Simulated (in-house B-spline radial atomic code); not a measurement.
The americium ion Am⁶⁺ in the configuration [Rn] 5f3 (open shells shared over both j by 2j + 1). Level of theory: Dirac-Hartree-Fock, average of configuration, Fermi nucleus, basis-set limit. Computed with an in-house B-spline radial code.

```
Z = 95
electrons = 89.0
configuration = [Rn] 5f3
hamiltonian = dirac
method = hf
spin_polarised = False
nucleus = fermi
rms_radius = 5.9048
mass_number = 243
atomic_mass = 243.061379889
speed_of_light = 137.035999084
```

Wanted: the number of electrons inside radius r (solid) and the radial density 4πr²ρ (dashed).

The count levels off at 89 electrons. Half of them lie within 0.312 bohr, 90 % within 1.15 bohr and 99 % within 2.11 bohr. The radial density has minima at 0.017, 0.071 and 0.20 bohr, where the count stands at 2.1, 10.9 and 30.2; these part the shells that the density resolves.

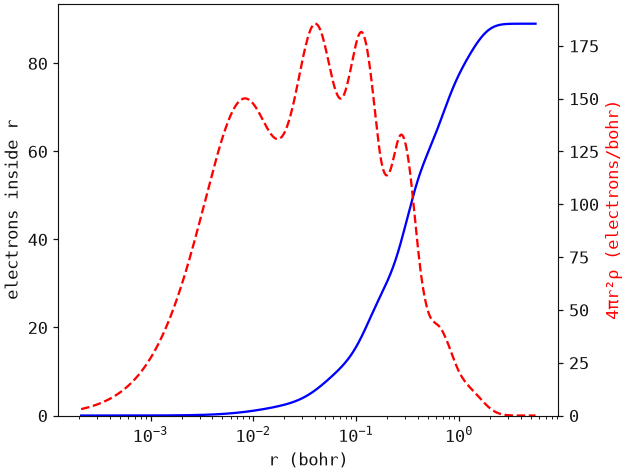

A run of the calculation behind this took 2.8 s (wall time) on one thread (processor not recorded).
